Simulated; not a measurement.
# KIr6: one candidate of a structure search, part 2 of 4

The task: take a trial cell of KIr6 to zero force and stress.

DFT PBE, scalar-relativistic, plane waves, PAW. The steps go on from the part before.

### 3 Coarse relaxation

input.yaml reads:

```yaml
crystal:
  lattice:
    - [2.97903701, -4.57304966, 0.0]
    - [2.97903701, 4.57304966, 0.0]
    - [0.0, 0.0, 7.57278176]
  atoms:
    - { symbol: K, position: [0.0, 0.0, 0.0] }
    - { symbol: Ir, position: [0.5, 0.5, 0.19133929] }
    - { symbol: Ir, position: [0.5, 0.5, 0.80866071] }
    - { symbol: Ir, position: [0.0, 0.5, 0.69133914] }
    - { symbol: Ir, position: [0.5, 0.0, 0.30866086] }
    - { symbol: Ir, position: [0.5, 0.0, 0.69133914] }
    - { symbol: Ir, position: [0.0, 0.5, 0.30866086] }
basis:
  ecutwfc: 420
kpoints:
  mp_grid: { grid: [4, 4, 2] }
hamiltonian:
  xc: pbe
scf:
  occupations: { method: gaussian, width: 0.1 }
  lower_state_search: "off"
output:
  forces: true
  stress: true
  eigenvalues: true
relax:
  adjacent_minimum: "off"
  f_tol: 0.04
  max_steps: 70
  cell: { stress_tol: 0.4 }
```

Launch:

```bash
$ dft run input.yaml --threads 1 --pin off --max-ram 2560MiB --backend cpu --events-out ev --progress --plain --runs-dir out
```

Log:

```text
Warning: RAYON_NUM_THREADS=1 ignored (pool sized by the plan → 1); use --threads N
Engine: dft, x86_64-unknown-linux-gnu
Pseudopotentials: kind: paw
Pseudopotential: K, paw, valence charge 9, recommended cutoff 420 eV (normal), K.paw
Pseudopotential: Ir, paw, valence charge 17, recommended cutoff 420 eV (normal), Ir.paw
Functional definition: PBE
  parameter kappa = 0.804
  parameter beta = 0.06672455060314922
  exchange = pbe_x(kappa = kappa, mu = beta*pi^2/3)
  correlation = pbe_c(beta = beta)
Crystal: 7 atoms, lattice volume = 206.332 Å³
Basis set: ecut = 420 eV, 4003 PW (Γ), exchange–correlation on 80×80×108 points (8 copies of the dense FFT grid, shifted against one another)
Bands: 67, of which v1, the nominal top of the filled ones, is band 56 counted from 1 (55 counted from 0)
Symmetry: 8 space group operations
Space group: Cmmm (ITA 65), of the structure as read, at distance tolerance 5.9e-5 Å
k-points: 14 of 32
Non-local potential: K, projectors of the file, l = 0: 3, l = 1: 2, l = 2: 2
Non-local potential: Ir, projectors of the file, l = 0: 3, l = 1: 2, l = 2: 2, l = 3: 1
PAW form: soft (Blöchl's): semilocal exchange-correlation on the pseudo side does not see the compensation charge
PAW one-centre angular grid: K, 110 points (default); XC on 64 Gauss nodes
PAW one-centre angular grid: Ir, 590 points (default); XC on 64 Gauss nodes
Initial density: superposition of atomic densities (neutral atoms: chi_scale 0, normalization atom), corrected by the library's trained network
Initial wavefunctions: pseudopotential atomic-orbital guess
Functional: x = pbe(κ = 0.804, μ = 0.2195149727645171), c = pbe(β = 0.06672455060314922)
SCF iter   1: F=—  HF=-73135.905382 eV  |F-HF|=—  |Δ(HF+E_count)|=         —  Δρ=1.38e-2  dr2=4.98e-1  ethr=1.77e-3  ⟨swp⟩=5.9  Hψ=3249  notcnv=0  defer=2
preconditioner: auto → LDOS  [metal: Δε(μ)=0.031 eV  Ē_g=4.685 eV  σ=0.100 eV  W_gap=0.17  n_scr=52 (ndim 8)  ℏωp=20.2 eV  f_vac=0.092  D(μ)=15.21/eV (n_scr^D=178)  β→1.0]
SCF iter   2: F=—  HF=-73135.895702 eV  |F-HF|=—  |Δ(HF+E_count)|=   9.68e-3  Δρ=1.10e-2  dr2=1.75e-1  ethr=4.49e-4  ⟨swp⟩=2.0  Hψ=1173  notcnv=0  defer=39
SCF iter   3: F=—  HF=-73135.871379 eV  |F-HF|=—  |Δ(HF+E_count)|=   2.43e-2  Δρ=3.59e-3  dr2=2.12e-2  ethr=1.57e-4  ⟨swp⟩=1.6  Hψ=1160  notcnv=0  defer=39
SCF iter   4: F=—  HF=-73135.868484 eV  |F-HF|=—  |Δ(HF+E_count)|=   2.90e-3  Δρ=8.23e-4  dr2=2.38e-3  ethr=1.91e-5  ⟨swp⟩=1.0  Hψ=898  notcnv=0  defer=39
SCF iter   5: F=—  HF=-73135.868430 eV  |F-HF|=—  |Δ(HF+E_count)|=   5.40e-5  Δρ=2.37e-4  dr2=1.32e-4  ethr=2.15e-6  ⟨swp⟩=1.1  Hψ=900  notcnv=0  defer=39
SCF iter   6: F=—  HF=-73135.868457 eV  |F-HF|=—  |Δ(HF+E_count)|=   2.73e-5  Δρ=7.82e-5  dr2=8.94e-6  ethr=1.19e-7  ⟨swp⟩=2.4  Hψ=1180  notcnv=0  defer=39
SCF iter   7: F=—  HF=-73135.868798 eV  |F-HF|=—  |Δ(HF+E_count)|=   3.42e-4  Δρ=1.80e-5  dr2=5.67e-7  ethr=8.06e-9  ⟨swp⟩=2.4  Hψ=1404  notcnv=0  defer=36
SCF iter   8: F=-73135.868799 eV  HF=-73135.868799 eV  |F-HF|=5.78e-9  |Δ(HF+E_count)|=   2.48e-7  Δρ=5.20e-6  dr2=5.54e-8  ethr=9.01e-11  ⟨swp⟩=8.6  Hψ=3365  notcnv=0
SCF 1 converged in 8 iterations: F = -73135.868799 eV  dr2 = 5.54e-8
relax step   1: F+E_penalty+E_count = -73135.86879870 eV  Δ(F+E_penalty+E_count) = +0.000e0 eV  max|allowed force component| = 1.348e0 eV/Å  Δτ_max = 0.0000 Å  P = -22.909 GPa  Ω = 206.332 Å³  (8 SCF iters, dr2 threshold 1.00e-7 eV, accepted)
Crystal: 7 atoms, lattice volume = 178.875 Å³
Basis set: ecut = 420 eV, 3491 PW (Γ), exchange–correlation on 80×80×108 points (8 copies of the dense FFT grid, shifted against one another)
Initial density: handed on by an earlier stage of this run
Initial wavefunctions: those handed on with the density
iter 1 solved again at ethr=8.59e-4 eV; its pass at ethr=3.10e-3 eV (dr2=9.53e-1 eV) is discarded
SCF iter   1: F=—  HF=-73140.230853 eV  |F-HF|=—  |Δ(HF+E_count)|=         —  Δρ=1.64e-2  dr2=9.50e-1  ethr=8.59e-4  ⟨swp⟩=1.2  Hψ=4671  notcnv=0
preconditioner: auto → LDOS  [metal: Δε(μ)=0.044 eV  Ē_g=5.309 eV  σ=0.100 eV  W_gap=0.25  n_scr=44 (ndim 8)  ℏωp=21.7 eV  f_vac=0.060  D(μ)=12.88/eV (n_scr^D=134)  β→1.0]
SCF iter   2: F=—  HF=-73140.150548 eV  |F-HF|=—  |Δ(HF+E_count)|=   8.03e-2  Δρ=1.02e-2  dr2=1.28e-1  ethr=8.56e-4  ⟨swp⟩=2.1  Hψ=1448  notcnv=0
SCF iter   3: F=—  HF=-73140.123160 eV  |F-HF|=—  |Δ(HF+E_count)|=   2.74e-2  Δρ=3.64e-3  dr2=3.00e-2  ethr=1.16e-4  ⟨swp⟩=2.0  Hψ=1822  notcnv=0  defer=26
SCF iter   4: F=—  HF=-73140.118875 eV  |F-HF|=—  |Δ(HF+E_count)|=   4.28e-3  Δρ=1.07e-3  dr2=4.28e-3  ethr=2.71e-5  ⟨swp⟩=1.0  Hψ=938  notcnv=0  defer=26
SCF iter   5: F=—  HF=-73140.118535 eV  |F-HF|=—  |Δ(HF+E_count)|=   3.41e-4  Δρ=2.18e-4  dr2=9.87e-5  ethr=3.85e-6  ⟨swp⟩=1.6  Hψ=929  notcnv=0  defer=26
SCF iter   6: F=—  HF=-73140.118872 eV  |F-HF|=—  |Δ(HF+E_count)|=   3.38e-4  Δρ=6.37e-5  dr2=1.09e-5  ethr=8.89e-8  ⟨swp⟩=2.1  Hψ=1152  notcnv=0  defer=26
SCF iter   7: F=-73140.118872 eV  HF=-73140.118872 eV  |F-HF|=7.32e-8  |Δ(HF+E_count)|=   1.28e-8  Δρ=1.40e-5  dr2=2.12e-7  ethr=6.31e-10  ⟨swp⟩=6.9  Hψ=3615  notcnv=0
SCF 2 converged in 7 iterations: F = -73140.118872 eV  dr2 = 2.12e-7
relax step   2: F+E_penalty+E_count = -73140.11887250 eV  Δ(F+E_penalty+E_count) = -4.250e0 eV  max|allowed force component| = 1.209e0 eV/Å  Δτ_max = 0.0759 Å  P = -20.646 GPa  Ω = 178.875 Å³  energy of the carried Pulay correction = +4.774e-3 eV  (7 SCF iters, dr2 threshold 7.00e-7 eV, accepted)
Crystal: 7 atoms, lattice volume = 153.948 Å³
Basis set: ecut = 420 eV, 3003 PW (Γ), exchange–correlation on 80×80×108 points (8 copies of the dense FFT grid, shifted against one another)
iter 1 solved again at ethr=1.17e-3 eV; its pass at ethr=3.10e-3 eV (dr2=1.30e0 eV) is discarded
SCF iter   1: F=—  HF=-73142.934020 eV  |F-HF|=—  |Δ(HF+E_count)|=         —  Δρ=2.07e-2  dr2=1.30e0  ethr=1.17e-3  ⟨swp⟩=1.1  Hψ=4664  notcnv=0
preconditioner: auto → LDOS  [metal: Δε(μ)=0.073 eV  Ē_g=6.126 eV  σ=0.100 eV  W_gap=0.39  n_scr=44 (ndim 8)  ℏωp=23.4 eV  f_vac=0.035  D(μ)=8.72/eV (n_scr^D=96)  β→1.0]
SCF iter   2: F=—  HF=-73142.828851 eV  |F-HF|=—  |Δ(HF+E_count)|=   1.05e-1  Δρ=1.03e-2  dr2=1.41e-1  ethr=1.17e-3  ⟨swp⟩=2.1  Hψ=1381  notcnv=0
SCF iter   3: F=—  HF=-73142.803534 eV  |F-HF|=—  |Δ(HF+E_count)|=   2.53e-2  Δρ=3.93e-3  dr2=3.11e-2  ethr=1.27e-4  ⟨swp⟩=2.0  Hψ=1762  notcnv=0  defer=42
SCF iter   4: F=—  HF=-73142.799463 eV  |F-HF|=—  |Δ(HF+E_count)|=   4.07e-3  Δρ=9.44e-4  dr2=3.50e-3  ethr=2.80e-5  ⟨swp⟩=2.1  Hψ=1168  notcnv=0  defer=42
SCF iter   5: F=—  HF=-73142.799040 eV  |F-HF|=—  |Δ(HF+E_count)|=   4.23e-4  Δρ=2.13e-4  dr2=8.14e-5  ethr=3.15e-6  ⟨swp⟩=2.1  Hψ=1192  notcnv=0  defer=42
SCF iter   6: F=—  HF=-73142.799374 eV  |F-HF|=—  |Δ(HF+E_count)|=   3.34e-4  Δρ=8.28e-5  dr2=1.44e-5  ethr=7.34e-8  ⟨swp⟩=2.0  Hψ=1307  notcnv=0  defer=42
SCF iter   7: F=—  HF=-73142.799374 eV  |F-HF|=—  |Δ(HF+E_count)|=   3.49e-7  Δρ=2.92e-5  dr2=1.23e-6  ethr=1.29e-8  ⟨swp⟩=2.0  Hψ=1267  notcnv=0  defer=42
SCF iter   8: F=-73142.799374 eV  HF=-73142.799374 eV  |F-HF|=2.85e-8  |Δ(HF+E_count)|=   5.95e-7  Δρ=6.34e-6  dr2=8.86e-8  ethr=6.31e-10  ⟨swp⟩=8.1  Hψ=3583  notcnv=0
SCF 3 converged in 8 iterations: F = -73142.799374 eV  dr2 = 8.86e-8
relax step   3: F+E_penalty+E_count = -73142.79937441 eV  Δ(F+E_penalty+E_count) = -2.681e0 eV  max|allowed force component| = 5.880e-1 eV/Å  Δτ_max = 0.0820 Å  P = -8.396 GPa  Ω = 153.948 Å³  energy of the carried Pulay correction = +9.742e-3 eV  (8 SCF iters, dr2 threshold 7.00e-7 eV, accepted)
[... 12 lines left out ...]
relax step   4: F+E_penalty+E_count = -73143.24326777 eV  Δ(F+E_penalty+E_count) = -4.439e-1 eV  max|allowed force component| = 6.017e-1 eV/Å  Δτ_max = 0.0386 Å  P = +2.580 GPa  Ω = 140.711 Å³  energy of the carried Pulay correction = +1.267e-2 eV  (7 SCF iters, dr2 threshold 7.00e-7 eV, accepted)
[... 12 lines left out ...]
relax step   5: F+E_penalty+E_count = -73143.32328255 eV  Δ(F+E_penalty+E_count) = -8.001e-2 eV  max|allowed force component| = 4.443e-1 eV/Å  Δτ_max = 0.0843 Å  P = -0.032 GPa  Ω = 142.158 Å³  energy of the carried Pulay correction = +1.234e-2 eV  (7 SCF iters, dr2 threshold 7.00e-7 eV, accepted)
[... 11 lines left out ...]
relax step   6: F+E_penalty+E_count = -73143.34286071 eV  Δ(F+E_penalty+E_count) = -1.958e-2 eV  max|allowed force component| = 9.435e-2 eV/Å  Δτ_max = 0.0202 Å  P = -0.181 GPa  Ω = 142.553 Å³  energy of the carried Pulay correction = +1.225e-2 eV  (6 SCF iters, dr2 threshold 7.00e-7 eV, accepted)
[... 10 lines left out ...]
relax step   7: F+E_penalty+E_count = -73143.34955857 eV  Δ(F+E_penalty+E_count) = -6.698e-3 eV  max|allowed force component| = 3.065e-2 eV/Å  Δτ_max = 0.0036 Å  P = +0.044 GPa  Ω = 142.279 Å³  energy of the carried Pulay correction = +1.231e-2 eV  (6 SCF iters, dr2 threshold 7.00e-7 eV, accepted)
Basis set: ecut = 420 eV, 2759 PW (Γ), exchange–correlation on 64×64×96 points (8 copies of the dense FFT grid, shifted against one another)
Initial wavefunctions: pseudopotential atomic-orbital guess (no wavefunctions were taken with the density)
iter 1 solved again at ethr=3.87e-7 eV; its pass at ethr=3.10e-3 eV (dr2=4.30e-4 eV) is discarded
SCF iter   1: F=—  HF=-73143.332477 eV  |F-HF|=—  |Δ(HF+E_count)|=         —  Δρ=8.05e-4  dr2=1.28e-4  ethr=3.87e-7  ⟨swp⟩=3.0  Hψ=5307  notcnv=0
preconditioner: auto → LDOS  [metal: Δε(μ)=0.002 eV  Ē_g=6.453 eV  σ=0.100 eV  W_gap=0.01  n_scr=40 (ndim 8)  ℏωp=24.3 eV  f_vac=0.013  D(μ)=10.13/eV (n_scr^D=110)  β→1.0]
SCF iter   2: F=—  HF=-73143.332537 eV  |F-HF|=—  |Δ(HF+E_count)|=   6.00e-5  Δρ=1.19e-4  dr2=1.03e-5  ethr=1.15e-7  ⟨swp⟩=2.0  Hψ=1716  notcnv=0
SCF iter   3: F=—  HF=-73143.332489 eV  |F-HF|=—  |Δ(HF+E_count)|=   4.73e-5  Δρ=3.91e-5  dr2=2.04e-6  ethr=9.24e-9  ⟨swp⟩=2.0  Hψ=1717  notcnv=0
SCF iter   4: F=—  HF=-73143.332484 eV  |F-HF|=—  |Δ(HF+E_count)|=   5.81e-6  Δρ=5.76e-6  dr2=4.53e-8  ethr=1.84e-9  ⟨swp⟩=2.0  Hψ=1307  notcnv=0
SCF iter   5: F=—  HF=-73143.332484 eV  |F-HF|=—  |Δ(HF+E_count)|=   6.91e-9  Δρ=2.16e-6  dr2=7.81e-9  ethr=4.04e-12  ⟨swp⟩=5.1  Hψ=3046  notcnv=0
SCF iter   6: F=-73143.332484 eV  HF=-73143.332484 eV  |F-HF|=4.37e-11  |Δ(HF+E_count)|=   1.62e-9  Δρ=3.71e-7  dr2=1.81e-10  ethr=4.04e-12  ⟨swp⟩=4.0  Hψ=2927  notcnv=0
SCF 8 converged in 6 iterations: F = -73143.332484 eV  dr2 = 1.81e-10
relax step   8: F+E_penalty+E_count = -73143.33248367 eV  Δ(F+E_penalty+E_count) = +1.707e-2 eV  max|allowed force component| = 3.254e-2 eV/Å  Δτ_max = 0.0000 Å  P = +0.048 GPa  Ω = 142.279 Å³  stress off target by 2.89e-1 GPa  SCF on the basis re-selected at this cell (its energy is not comparable with the rows above)  (6 SCF iters)
basis re-selected at this cell: Δ(F+E_penalty+E_count) = +1.707e-2 eV, ΔP = +0.004 GPa vs the last step (what re-selecting the basis moved, of the pressure what is left beyond the Pulay correction that the steps carried, after the strain that the cell walked since its last selection, with what the two solves' SCF thresholds leave and, on support functions, any second-order correction that the steps lacked; it is no measure of the basis error at this ecutwfc). The dense FFT grid was sized anew with the basis: this SCF ran on 32×32×48 points, the steps before it on 40×40×54, so part of this shift can come from that change (see relax.cell in the input reference). This SCF's stress stands 2.89e-1 GPa from its target on what of the cell is left free (relax.cell.stress_tol is 4.00e-1 GPa) and its largest allowed force component is 3.25e-2 eV/Å (relax.f_tol is 4.00e-2 eV/Å): within both
SCF converged after 6 iterations
Free energy (F): -73143.332484 eV
Harris-Foulkes:  -73143.332484 eV  (|F-HF|=4.37e-11)
Internal energy: -73143.281814 eV  (E = F + TS)
E sigma→0 (E₀):  -73143.307149 eV
Entropy (-TS):   -0.050670 eV (-7.239 meV/atom)
Fermi energy:    14.960622 eV
--- Per-component energies (eV) ---
  E_band       = -1504.548059
  E_kinetic    = 3976.976003
  E_local      = -11385.223629  (includes V_loc(G=0)·N_el)
  E_nonlocal   = 459.183536
  E_hartree    = 4409.814206
  E_xc         = -1732.672090
  E_vxc        = -1951.290533  (∫ρ·V_xc dr)
  E_paw        = -56124.470981  (= ΣΔE_a)
  E_vpaw       = -1423.821758  (= ΣTr[D̂ρ^β])
  E_aug_tail   = 0.000371  (compensation charges beyond the density's cutoff)
  E_ewald      = -12746.889229
  E_smearing   = -0.050670  (= −TS)
  E_closure    = -0.000000  (closes the sum)
  Σ components = -73143.332484   (vs F -73143.332484, Δ=0.00e0)
--- Forces (eV/Å), atoms counted from 1 ---
  atom   1  K      0.00000000    -0.00000000     0.00000000
  atom   2  Ir    -0.00000000     0.00000000    -0.03254416
  atom   3  Ir     0.00000000    -0.00000000     0.03254416
  atom   4  Ir     0.00000000     0.00000000    -0.00295198
  atom   5  Ir     0.00000000     0.00000000     0.00295198
  atom   6  Ir    -0.00000000    -0.00000000    -0.00295198
  atom   7  Ir    -0.00000000    -0.00000000     0.00295198
  max |Σ_I F_I| component: 1.62e-27 eV/Å
--- Stress (GPa, compression-positive) ---
       -0.084648       0.000000       0.000000
        0.000000      -0.059839       0.000000
        0.000000       0.000000       0.289058
  P = ⅓ Tr σ = 0.0482 GPa (0.482 kbar)
--- Band table (eV; the first three rows and the last of 14) ---
  k-point 0: bands = ["-77.2311", "-77.2137", "-77.0993", "-77.0881", "-77.0553", "-77.0412", "-34.7020", "-34.6551", "-34.4280", "-34.3651", "-34.2728", "-34.2308", "-34.1641", "-34.0173", "-33.9636", "-33.9483", "-33.7912", "-33.7679", "-33.7393", "-33.6929", "-33.6508", "-33.5918", "-33.5419", "-33.4837", "-13.7139", "2.4717", "2.5472", "2.7058", "7.0599", "8.5165", "9.7040", "9.9636", "10.0566", "10.0589", "10.5894", "10.7692", "10.9475", "11.4866", "11.5412", "11.6260", "11.6778", "11.8969", "11.8999", "12.0742", "12.2220", "12.6254", "13.0397", "13.1608", "13.3279", "13.6206", "14.2356", "14.2454", "14.3075", "14.8525", "14.9092", "15.0278", "15.2990", "15.4891", "16.0494", "16.4625", "16.9673", "17.3728", "18.5709", "20.4620", "20.6796", "20.7870", "20.8446"]
  k-point 1: bands = ["-77.2266", "-77.2190", "-77.0974", "-77.0881", "-77.0564", "-77.0412", "-34.6921", "-34.6660", "-34.4234", "-34.3650", "-34.2615", "-34.2435", "-34.1805", "-34.0081", "-33.9724", "-33.9239", "-33.8039", "-33.7680", "-33.7299", "-33.7020", "-33.6464", "-33.5954", "-33.5381", "-33.4866", "-13.7139", "2.4723", "2.5358", "2.7072", "7.4782", "8.0519", "9.9626", "10.0236", "10.2169", "10.3847", "10.3950", "10.6203", "10.7702", "11.0935", "11.4686", "11.5654", "11.6543", "11.7306", "11.8677", "12.2110", "12.4807", "12.5302", "12.8985", "12.9566", "13.3130", "13.6822", "14.0541", "14.0775", "14.5530", "14.6206", "14.6672", "14.8635", "15.1899", "15.5037", "16.3512", "17.3349", "17.8043", "18.6169", "18.6670", "19.2964", "19.8183", "20.6733", "20.9792"]
  k-point 2: bands = ["-77.2269", "-77.2104", "-77.1002", "-77.0914", "-77.0552", "-77.0447", "-34.6453", "-34.5886", "-34.4281", "-34.3831", "-34.2917", "-34.2243", "-34.1159", "-34.0316", "-33.9902", "-33.9087", "-33.8002", "-33.7846", "-33.7720", "-33.7154", "-33.6611", "-33.5940", "-33.5717", "-33.5119", "-13.7112", "2.4182", "2.5775", "2.6758", "7.7131", "9.0204", "9.6775", "9.9491", "10.3102", "10.4084", "10.7834", "10.8244", "10.9344", "10.9982", "11.2404", "11.4466", "11.6562", "11.7930", "11.8240", "11.8929", "12.5144", "12.5702", "13.0249", "13.0886", "13.4152", "13.9691", "14.1101", "14.4192", "14.5072", "14.6143", "14.7568", "14.9622", "15.0326", "15.5422", "15.6358", "15.7358", "16.0948", "16.5704", "18.6935", "18.7198", "19.2540", "21.4099", "21.4525"]
  k-point 13: bands = ["-77.2146", "-77.2006", "-77.1158", "-77.0883", "-77.0685", "-77.0413", "-34.5517", "-34.4713", "-34.4662", "-34.4113", "-34.3446", "-34.1021", "-34.0523", "-34.0455", "-33.9976", "-33.9376", "-33.9314", "-33.9011", "-33.7253", "-33.6872", "-33.6550", "-33.6437", "-33.5818", "-33.5207", "-13.7084", "2.4248", "2.5801", "2.5951", "8.3010", "8.9172", "9.0438", "9.9726", "10.0528", "10.5663", "10.7851", "10.7867", "10.7883", "10.8520", "10.8625", "10.9411", "10.9758", "11.0323", "11.4455", "12.6146", "12.8066", "12.9525", "13.4314", "13.5237", "14.1535", "14.2121", "14.3299", "14.4777", "14.9604", "15.1437", "15.3537", "15.4512", "15.7914", "15.9405", "16.0879", "16.3157", "16.8658", "16.8870", "17.5568", "18.0291", "18.4498", "19.3803", "19.4224"]
--- Relaxed structure (7 steps of the walk, 7 accepted, 1 SCFs on fresh bases) ---
  F+E_penalty+E_count = -73143.33248367 eV   max|allowed force component| = 3.254e-2 eV/Å   (the final SCF, on the basis selected at the relaxed cell)
  cell:  # Å, volume = 142.2788 Å³
    - [2.6717243736071596, -3.7275033104899693, 2.6437448046291198e-17]
    - [2.6717243736071596, 3.7275033104899693, 2.6437448046291173e-17]
    - [6.720461131360754e-17, -2.0948517616755123e-32, 7.143327019968287]
  atoms:
    - { symbol: K, position: [-4.137717025672008e-34, -4.4276086826334804e-34, -2.5361706786407513e-19] }
    - { symbol: Ir, position: [0.5, 0.5, 0.18646862149074342] }
    - { symbol: Ir, position: [0.5, 0.5, 0.8135313785092564] }
    - { symbol: Ir, position: [-8.427340855846253e-18, 0.5, 0.670059138180029] }
    - { symbol: Ir, position: [0.5, -4.149669702857631e-18, 0.32994086181997073] }
    - { symbol: Ir, position: [0.5, -8.427340855846251e-18, 0.670059138180029] }
    - { symbol: Ir, position: [-4.149669702857632e-18, 0.5, 0.32994086181997073] }
```

Run time: 45 s. Hardware: 1 thread of INTEL XEON PLATINUM 8581C at 2.30GHz (Emerald Rapids), shared host; peak memory 0.57 GiB.

Relaxation path:

| step | energy from step 1 (eV/cell) | largest force component (eV/Å) | pressure (GPa) | volume (Å³) |
| --- | --- | --- | --- | --- |
| 1 | 0.0000 | 1.3479 | -22.91 | 206.33 |
| 2 | -4.2501 | 1.2094 | -20.65 | 178.88 |
| 3 | -6.9306 | 0.5880 | -8.40 | 153.95 |
| 4 | -7.3745 | 0.6017 | 2.58 | 140.71 |
| 5 | -7.4545 | 0.4443 | -0.03 | 142.16 |
| 6 | -7.4741 | 0.0943 | -0.18 | 142.55 |
| 7 | -7.4808 | 0.0307 | 0.04 | 142.28 |
| 8 | -7.4637 | 0.0325 | 0.05 | 142.28 |

Step 1 is the start. Step 8 repeats the geometry before it on a plane-wave basis chosen anew for that cell, so its energy need not be comparable with the rows above.

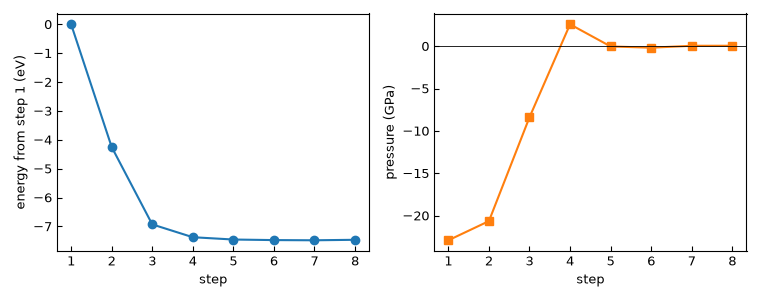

Energy and pressure along the relaxation.

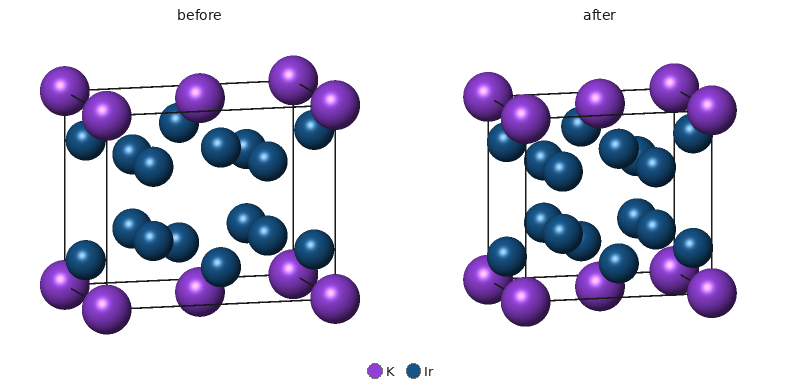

Before and after, at one scale.

Lengths and angles in the start's conventional setting:

|  | before | after | change |
| --- | --- | --- | --- |
| a (Å) | 5.958 | 5.343 | -10.3 % |
| b (Å) | 9.146 | 7.455 | -18.5 % |
| c (Å) | 7.573 | 7.143 | -5.7 % |
| volume (Å³/atom) | 29.48 | 20.33 | -31.0 % |
| shortest distance (Å) | 2.870 | 2.430 | -15.3 % |
| space group (0.01 Å) | Cmmm | Cmmm | same |

Forces and stress were held to the start's 8 operations: a distortion of lower symmetry was not tested.

[end of part 2 of 4]
